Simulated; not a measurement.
**One shape, several levels: doublet GaH3F**

Wanted: a comparison of 4 runs (UHF/STO-3G, U-revPBE/STO-3G, U-wB97X/STO-3G, UPBE0/STO-3G) of doublet GaH3F. 

The calculation is run with an electronic-structure code.

15 further runs of the same task are left out: 14 that didn't finish, 1 set aside as unsound or not needed.

## (1) The structure to begin with

GaH3F: 5 atoms, total charge 0, spin state doublet. SMILES of the parent species: `[H][Ga-]([H])([H])[F]`. Geometry: a GFN2-xTB relaxation, a rough one for these elements and not checked as a minimum. That shape belongs to the parent species and isn't relaxed for this state.

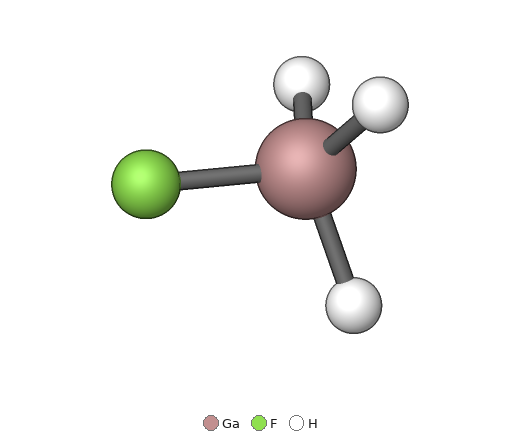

The structure, seen from a chosen angle (gallium pink, fluorine green, hydrogen white).

## (2) A single-point energy at UHF/STO-3G (run 1)

File in.yaml:

```yaml
crystal:
  periodic: [false, false, false]
  atoms:
    - symbol: Ga
      position_ang: [-0.001630, 0.000950, -0.092090]
    - symbol: F
      position_ang: [0.012090, -0.018880, 1.687450]
    - symbol: H
      position_ang: [1.487040, 0.011700, -0.540050]
    - symbol: H
      position_ang: [-0.751680, 1.294240, -0.514180]
    - symbol: H
      position_ang: [-0.745820, -1.288010, -0.541120]
basis:
  gaussian:
    orbitals: STO-3G
magnetization:
  spin_polarized: true
  initial_magnetization: 1
hamiltonian:
  xc: hf
accuracy: high
```

On the command line:

```sh
$ dft run in.yaml --threads 1 --pin off --max-ram 2610MiB --events-out events.jsonl --progress --plain --runs-dir runs
```

Log:

```text
Warning: RAYON_NUM_THREADS=1 ignored (pool sized by the plan → 1); use --threads N
Functional definition: HF
  name "HF"
  exchange = exact_x
  correlation = 0
388 factors; integrals over basis functions are off by at most 5.8e-9 eV
mean field evaluation 1: about -54438.9847 eV, gradient 2.3e1 eV
mean field evaluation 2: about -54439.0185 eV, gradient 2.3e1 eV
mean field evaluation 4: about -54443.2411 eV, gradient 2.5e0 eV
mean field evaluation 8: about -54443.3907 eV, gradient 2.4e-3 eV
mean field evaluation 16: about -54443.3850 eV, gradient 2.3e-3 eV
mean field evaluation 32: about -54443.3847 eV, gradient 3.0e-2 eV
mean field evaluation 64: about -54443.3770 eV, gradient 7.4e-1 eV
mean field evaluation 96: about -54443.3683 eV, gradient 2.2e-1 eV
mean field evaluation 128: about -54443.3531 eV, gradient 6.4e-2 eV
mean field evaluation 160: about -54443.3593 eV, gradient 4.2e-2 eV
mean field evaluation 192: about -54442.7803 eV, gradient 5.3e0 eV
mean field -54443.38504750 eV, -2000.7574974439 hartree, gradient 2.9e-8 eV, S^2 0.751002; 4 other end points of the search recorded, 0 dependent functions left out
reference -54443.38504750 eV, -2000.7574974439 hartree; 22, 21 occupied and 4, 5 virtual orbitals, 388 factors
Total energy: -54443.38504750 eV, -2000.7574974439 hartree
```

Run time: 1.3 s. Hardware: 1 thread of Arm Neoverse V1, shared host.

## (3) The energy at U-revPBE/STO-3G (run 2)

File run.yaml:

```yaml
crystal:
  periodic: [false, false, false]
  atoms:
    - {symbol: Ga, position_ang: [-0.001630, 0.000950, -0.092090]}
    - {symbol: F, position_ang: [0.012090, -0.018880, 1.687450]}
    - {symbol: H, position_ang: [1.487040, 0.011700, -0.540050]}
    - {symbol: H, position_ang: [-0.751680, 1.294240, -0.514180]}
    - {symbol: H, position_ang: [-0.745820, -1.288010, -0.541120]}
basis:
  gaussian: {orbitals: STO-3G}
magnetization: {spin_polarized: true, initial_magnetization: 1}
hamiltonian: {xc: {name: revPBE}}
accuracy: high
```

On the command line:

```sh
$ dft run run.yaml --threads 1 --pin off --max-ram 2610MiB --events-out events.jsonl --progress --plain --runs-dir runs
```

Log, shortened:

```text
Warning: RAYON_NUM_THREADS=1 ignored (pool sized by the plan → 1); use --threads N
Functional definition: revPBE
  name "revPBE"
[...]
388 factors; integrals over basis functions are off by at most 5.8e-9 eV
[...]
mean field -54484.40367253 eV, -2002.2649041104 hartree, gradient 3.1e-8 eV, S^2 0.751184; 20 other end points of the search recorded, 0 dependent functions left out
reference -54484.40367478 eV, -2002.2649041928 hartree; 22, 21 occupied and 4, 5 virtual orbitals, 388 factors
Total energy: -54484.40367478 eV, -2002.2649041928 hartree
```

Wall time 14 s (1 thread of Arm Neoverse V1, shared host); peak memory 0.13 GiB.

Run 3 isn't shown in full; the table further down has it.

## (4) The energy at UPBE0/STO-3G (run 4)

File molecule.yaml:

```yaml
crystal:
  periodic: [false, false, false]
  atoms:
    - {symbol: Ga, position_ang: [-0.001630, 0.000950, -0.092090]}
    - {symbol: F, position_ang: [0.012090, -0.018880, 1.687450]}
    - {symbol: H, position_ang: [1.487040, 0.011700, -0.540050]}
    - {symbol: H, position_ang: [-0.751680, 1.294240, -0.514180]}
    - {symbol: H, position_ang: [-0.745820, -1.288010, -0.541120]}
basis:
  gaussian: {orbitals: STO-3G}
magnetization: {spin_polarized: true, initial_magnetization: 1}
hamiltonian: {xc: pbe0}
accuracy: high
```

On the command line:

```sh
$ dft run molecule.yaml --threads 1 --pin off --max-ram 2610MiB --events-out events.jsonl --progress --plain --runs-dir runs
```

Log:

```text
Warning: RAYON_NUM_THREADS=1 ignored (pool sized by the plan → 1); use --threads N
Functional definition: PBE0
  name "PBE0"
  parameter a = 0.25
  parameter kappa = 0.804
  parameter beta = 0.06672455060314922
  exchange = (1 - a)*pbe_x(kappa = kappa, mu = beta*pi^2/3) + a*exact_x
  correlation = pbe_c(beta = beta)
388 factors; integrals over basis functions are off by at most 5.8e-9 eV
mean field evaluation 1: about -53920.4304 eV, gradient 3.5e2 eV
mean field evaluation 2: about -54211.7525 eV, gradient 1.3e2 eV
mean field evaluation 4: about -54450.0763 eV, gradient 6.0e1 eV
mean field evaluation 8: about -54472.7371 eV, gradient 3.1e1 eV
mean field evaluation 16: about -54480.9311 eV, gradient 2.3e0 eV
mean field evaluation 32: about -54481.1398 eV, gradient 1.1e0 eV
mean field evaluation 64: about -54480.5564 eV, gradient 6.5e0 eV
mean field -54481.15372734 eV, -2002.1454708276 hartree, gradient 2.9e-8 eV, S^2 0.752321; 12 other end points of the search recorded, 0 dependent functions left out
reference -54481.15372870 eV, -2002.1454708772 hartree; 22, 21 occupied and 4, 5 virtual orbitals, 388 factors
Total energy: -54481.15372870 eV, -2002.1454708772 hartree
```

Wall time 12 s (1 thread of Arm Neoverse V1, shared host); peak memory 0.14 GiB.

## (5) The series

```tsv
run	level	energy (Eh)	⟨S²⟩	wall time
1	UHF/STO-3G	-2000.757497	0.751	1.3 s
2	U-revPBE/STO-3G	-2002.264904	0.751	14 s
3	U-wB97X/STO-3G	-2002.479083	0.752	57 s
4	UPBE0/STO-3G	-2002.145471	0.752	12 s
```

## (6) What came out

| quantity | value |
| --- | --- |
| run 4: total energy | -2002.14547 Eh |
| run 4: ⟨S²⟩ | 0.752 |

In words: Totals of different functionals can't be ranked against each other. In runs 1, 2, 3, 4 the basis is minimal, so the values are rough. All runs together took 84 s, the longest 57 s.
